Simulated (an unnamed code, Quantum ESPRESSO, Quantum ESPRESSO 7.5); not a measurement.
# Complex bands of MgF2, fluorite type, lattice constant set to 4.636 Å

Wanted: the complex band structure of MgF2, fluorite type, lattice constant set to 4.636 Å, as for a tunnel barrier.

Calculated with Quantum ESPRESSO 7.5; plane-wave DFT, LDA, GBRV ultrasoft pseudopotentials (cross-check by the unnamed code with PAW datasets).

The structure was built from a prototype and need not be the compound's stable phase.

### Step 1. Starting point

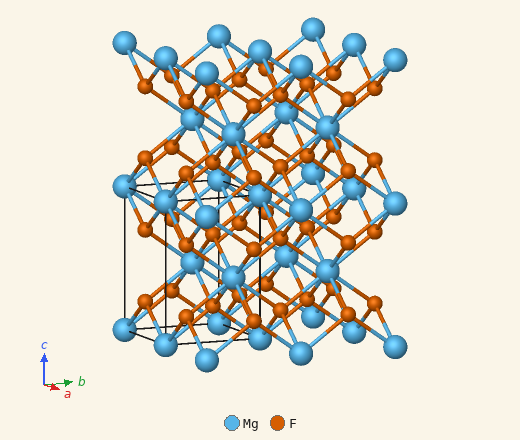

The cell as given, from the side, with the c axis up (magnesium blue, fluorine orange). 2×2×2 cells are drawn. Some periodic images of atoms are drawn too.

### Step 2. Self-consistent run

pwcond needs a cell whose third axis lies along the current and stands perpendicular to the other two.

Input file scf.in:

```
&control
  prefix = 'scf'
  outdir = './out'
  pseudo_dir = './pseudo'
  calculation = 'scf'
  tprnfor = .true.
/
&system
  ibrav = 0
  nat = 6
  ntyp = 2
  ecutwfc = 40
  ecutrho = 200
  occupations = 'fixed'
  nbnd = 28
/
&electrons
  conv_thr = 1e-09
  mixing_beta = 0.6
  electron_maxstep = 120
/
ATOMIC_SPECIES
  Mg  24.3050  mg_lda_v1.4.uspp.F.UPF
  F   18.9984  f_lda_v1.4.uspp.F.UPF
CELL_PARAMETERS angstrom
  3.27814703758083 0.00000000000000 0.00000000000000
  0.00000000000000 3.27814703758083 0.00000000000000
  0.00000000000000 0.00000000000000 4.63600000000000
ATOMIC_POSITIONS crystal
  Mg  0.000000000000 0.000000000000 0.000000000000
  F   0.500000000000 0.000000000000 0.250000000000
  F   0.000000000000 0.500000000000 0.250000000000
  Mg  0.500000000000 0.500000000000 0.500000000000
  F   0.500000000000 0.000000000000 0.750000000000
  F   0.000000000000 0.500000000000 0.750000000000
K_POINTS automatic
  8 8 6 0 0 0
```

Launch:

```
OMP_NUM_THREADS=1 mpirun -n 2 pw.x -nk 2 -in scf.in > scf.out
```

What it wrote:

```text
Program PWSCF v.7.5 starts
[citation notice left out]

     Parallel version (MPI & OpenMP), running on       2 processor cores
     Number of MPI processes:                 2
     Threads/MPI process:                     1

     MPI processes distributed on     1 nodes
[...]
Current dimensions of program PWSCF are:
     Max number of different atomic species (ntypx) = 10
     Max number of k-points (npk) =  40000
     Max angular momentum in pseudopotentials (lmaxx) =  4
     Found identity + ( -0.5000 -0.5000 -0.5000) symmetry
     This is a supercell, fractional translations are disabled
     Message from routine setup:
     using ibrav=0 with symmetry is DISCOURAGED, use correct ibrav instead

     K-points division:     npool     =       2
     Subspace diagonalization in iterative solution of the eigenvalue problem:
     a serial algorithm will be used

     G-vector sticks info
     --------------------
     sticks:   dense  smooth     PW     G-vecs:    dense   smooth      PW
     Sum         609     489    149                15983    11507    1999

     Using Slab Decomposition

     bravais-lattice index     =            0
     lattice parameter (alat)  =       6.1948  a.u.
     unit-cell volume          =     336.1994 (a.u.)^3
     number of atoms/cell      =            6
     number of atomic types    =            2
     number of electrons       =        48.00
     number of Kohn-Sham states=           28
     kinetic-energy cutoff     =      40.0000  Ry
     charge density cutoff     =     200.0000  Ry
     scf convergence threshold =      1.0E-09
     mixing beta               =       0.6000
     number of iterations used =            8  plain     mixing
     Exchange-correlation=  SLA  PZ   NOGX NOGC
                           (   1   1   0   0   0   0   0)

     celldm(1)=   6.194800  celldm(2)=   0.000000  celldm(3)=   0.000000
     celldm(4)=   0.000000  celldm(5)=   0.000000  celldm(6)=   0.000000

     crystal axes: (cart. coord. in units of alat)
               a(1) = (   1.000000   0.000000   0.000000 )
               a(2) = (   0.000000   1.000000   0.000000 )
               a(3) = (   0.000000   0.000000   1.414214 )

     reciprocal axes: (cart. coord. in units 2 pi/alat)
               b(1) = (  1.000000  0.000000  0.000000 )
               b(2) = (  0.000000  1.000000  0.000000 )
               b(3) = (  0.000000  0.000000  0.707107 )

     PseudoPot. # 1 for Mg read from file:
     ./pseudo/mg_lda_v1.4.uspp.F.UPF
     Pseudo is Ultrasoft, Zval = 10.0
     Generated by new atomic code, or converted to UPF format
     Using radial grid of  821 points,  7 beta functions with:
                l(1) =   0
                l(2) =   0
                l(3) =   0
                l(4) =   1
                l(5) =   1
                l(6) =   2
                l(7) =   2
     Q(r) pseudized with  8 coefficients,  rinner =    1.200   1.200   1.200
                                                       1.200   1.200

     PseudoPot. # 2 for F  read from file:
     ./pseudo/f_lda_v1.4.uspp.F.UPF
     Pseudo is Ultrasoft, Zval =  7.0
     Generated by new atomic code, or converted to UPF format
     Using radial grid of  799 points,  4 beta functions with:
                l(1) =   0
                l(2) =   0
                l(3) =   1
                l(4) =   1
     Q(r) pseudized with  8 coefficients,  rinner =    0.950   0.950   0.950

     atomic species   valence    mass     pseudopotential
     Mg               10.00    24.30500     Mg( 1.00)
     F                 7.00    18.99840     F ( 1.00)

     16 Sym. Ops., with inversion, found

   Cartesian axes

     site n.     atom                  positions (alat units)
         1        Mg     tau(   1) = (   0.0000000   0.0000000   0.0000000  )
         2        F      tau(   2) = (   0.5000000   0.0000000   0.3535534  )
         3        F      tau(   3) = (   0.0000000   0.5000000   0.3535534  )
         4        Mg     tau(   4) = (   0.5000000   0.5000000   0.7071068  )
         5        F      tau(   5) = (   0.5000000   0.0000000   1.0606602  )
         6        F      tau(   6) = (   0.0000000   0.5000000   1.0606602  )

     number of k points=    60
                       cart. coord. in units 2pi/alat
        k(    1) = (   0.0000000   0.0000000   0.0000000), wk =   0.0052083
        k(    2) = (   0.0000000   0.0000000   0.1178511), wk =   0.0104167
        k(    3) = (   0.0000000   0.0000000   0.2357023), wk =   0.0104167
        k(    4) = (   0.0000000   0.0000000  -0.3535534), wk =   0.0052083
        k(    5) = (   0.0000000   0.1250000   0.0000000), wk =   0.0208333
        k(    6) = (   0.0000000   0.1250000   0.1178511), wk =   0.0416667
        k(    7) = (   0.0000000   0.1250000   0.2357023), wk =   0.0416667
        k(    8) = (   0.0000000   0.1250000  -0.3535534), wk =   0.0208333
        k(    9) = (   0.0000000   0.2500000   0.0000000), wk =   0.0208333
        k(   10) = (   0.0000000   0.2500000   0.1178511), wk =   0.0416667
[...]
k(   60) = (  -0.5000000  -0.5000000  -0.3535534), wk =   0.0052083

     Dense  grid:    15983 G-vectors     FFT dimensions: (  27,  27,  40)

     Smooth grid:    11507 G-vectors     FFT dimensions: (  25,  25,  36)

     Estimated max dynamical RAM per process >      59.04 MB

     Estimated total dynamical RAM >     114.18 MB

     Initial potential from superposition of free atoms

     starting charge      47.3996, renormalised to      48.0000
     Starting wfcs are   26 randomized atomic wfcs +    2 random wfcs

     total cpu time spent up to now is        0.8 secs

     per-process dynamical memory:    36.7 Mb

     Self-consistent Calculation

     iteration #  1     ecut=    40.00 Ry     beta= 0.60
     Davidson diagonalization with overlap
     ethr =  1.00E-02,  avg # of iterations =  4.7

     Threshold (ethr) on eigenvalues was too large:
     Diagonalizing with lowered threshold

     Davidson diagonalization with overlap
     ethr =  8.68E-04,  avg # of iterations =  1.1

     total cpu time spent up to now is        3.2 secs

     total energy              =    -445.07726001 Ry
     estimated scf accuracy    <       0.42440257 Ry

     iteration #  2     ecut=    40.00 Ry     beta= 0.60
[...]
total energy              =    -445.19485782 Ry
     estimated scf accuracy    <       0.10279243 Ry

     iteration #  3     ecut=    40.00 Ry     beta= 0.60
[...]
total energy              =    -445.21308332 Ry
     estimated scf accuracy    <       0.00282973 Ry

     iteration #  4     ecut=    40.00 Ry     beta= 0.60
[...]
total energy              =    -445.21316272 Ry
     estimated scf accuracy    <       0.00008397 Ry

     iteration #  5     ecut=    40.00 Ry     beta= 0.60
[...]
total energy              =    -445.21317853 Ry
     estimated scf accuracy    <       0.00000475 Ry

     iteration #  6     ecut=    40.00 Ry     beta= 0.60
[...]
total energy              =    -445.21317972 Ry
     estimated scf accuracy    <       0.00000041 Ry

     iteration #  7     ecut=    40.00 Ry     beta= 0.60
[...]
total energy              =    -445.21317978 Ry
     estimated scf accuracy    <          2.0E-09 Ry

     iteration #  8     ecut=    40.00 Ry     beta= 0.60
[...]
End of self-consistent calculation

          k = 0.0000 0.0000 0.0000 (  1449 PWs)   bands (ev):

   -64.4828 -64.4784 -31.9844 -31.9421 -31.9421 -31.9267 -31.9266 -31.9266
   -16.3711 -15.0842 -14.2482 -13.3456  -0.0882   1.4897   1.4897   2.3265
     2.3265   2.3265   5.0463   5.0463   5.0463   5.4352   5.4352   5.9171
    13.4008  17.2010  19.9087  21.0084

          k = 0.0000 0.0000 0.1179 (  1437 PWs)   bands (ev):

   -64.4825 -64.4787 -31.9806 -31.9411 -31.9411 -31.9307 -31.9277 -31.9277
   -16.2951 -15.1831 -14.1936 -13.4130   0.2014   1.5402   1.5402   2.2642
     2.2642   2.5456   4.5950   5.0718   5.0718   5.4087   5.4087   5.6450
    13.7517  17.2280  19.0610  21.1506

          k = 0.0000 0.0000 0.2357 (  1426 PWs)   bands (ev):

   -64.4817 -64.4795 -31.9703 -31.9415 -31.9383 -31.9383 -31.9305 -31.9305
   -16.0814 -15.4422 -14.0408 -13.5912   1.0119   1.6821   1.6821   2.0994
     2.0994   3.1550   3.4954   4.9328   5.1414   5.1414   5.3358   5.3358
    14.6188  16.7968  18.6506  20.2106

          k = 0.0000 0.0000-0.3536 (  1426 PWs)   bands (ev):

   -64.4806 -64.4806 -31.9561 -31.9560 -31.9344 -31.9344 -31.9344 -31.9344
   -15.7729 -15.7729 -13.8223 -13.8223   1.8850   1.8850   1.8850   1.8850
     2.1882   2.1882   4.0186   4.0186   5.2379   5.2379   5.2379   5.2379
    15.7200  15.7200  19.2514  19.2514

          k = 0.0000 0.1250 0.0000 (  1437 PWs)   bands (ev):

   -64.4825 -64.4784 -31.9812 -31.9460 -31.9414 -31.9318 -31.9279 -31.9270
   -16.2855 -15.0272 -14.3207 -13.4223   0.0152   1.5078   1.5980   2.2539
     2.4035   2.4280   4.7349   4.8731   5.0754   5.2532   5.2956   5.8803
    13.7989  17.4490  20.2520  20.9608

          k = 0.0000 0.1250 0.1179 (  1432 PWs)   bands (ev):

   -64.4822 -64.4787 -31.9783 -31.9445 -31.9404 -31.9366 -31.9280 -31.9277
   -16.2112 -15.1238 -14.2664 -13.4894   0.3004   1.5621   1.6484   2.3325
     2.3664   2.4793   4.5650   4.8416   4.9005   5.2192   5.2664   5.6052
    14.1272  17.4510  19.3326  21.0518

[...]
highest occupied, lowest unoccupied level (ev):     5.9171   13.4008

!    total energy              =    -445.21317978 Ry
     estimated scf accuracy    <          3.0E-10 Ry

     The total energy is the sum of the following terms:
     one-electron contribution =    -226.25311350 Ry
     hartree contribution      =     134.43139610 Ry
     xc contribution           =     -70.50798509 Ry
     ewald contribution        =    -282.88347729 Ry

     convergence has been achieved in   8 iterations

     Forces acting on atoms (cartesian axes, Ry/au):

     atom    1 type  1   force =     0.00000000    0.00000000    0.00000000
     atom    2 type  2   force =     0.00000000    0.00000000    0.00000203
     atom    3 type  2   force =     0.00000000    0.00000000    0.00000203
     atom    4 type  1   force =     0.00000000    0.00000000    0.00000000
     atom    5 type  2   force =     0.00000000    0.00000000   -0.00000203
     atom    6 type  2   force =     0.00000000    0.00000000   -0.00000203

     Total force =     0.000004     Total SCF correction =     0.000001
     SCF correction compared to forces is large: reduce conv_thr to get better values

[...]
=------------------------------------------------------------------------------=
   JOB DONE.
=------------------------------------------------------------------------------=
```

The job ended after 13 s (2 MPI ranks of Arm Neoverse V2, shared host; peak memory 0.19 GiB).

This step gave:

| Quantity | Value |
| --- | --- |
| free energy | -6057.4339 eV |
| valence top, on the run's zero | 5.917 eV |
| conduction bottom, on the run's zero | 13.40 eV |
| gap by band count | 7.484 eV |

The run needed 8 iterations to bring the estimated error under 1e-09 Ry.

(Part 1 of 4 ends here.)

[Logs are printed without paths, hosts, clocks, repeated set-up lines and the standing remarks that a program may print on its own settings, such as how far it seeks lower states.]

[Hosts, paths, dates, database ids (printed as entryN), source tags and the programs' standing remarks are cut or masked in the printed files.]

[Maps of the electrostatic potential energy from the unnamed code leave out the sawtooth potential of an applied field or a dipole correction, so their vacuum need not be flat; planar profiles and work functions include it.]
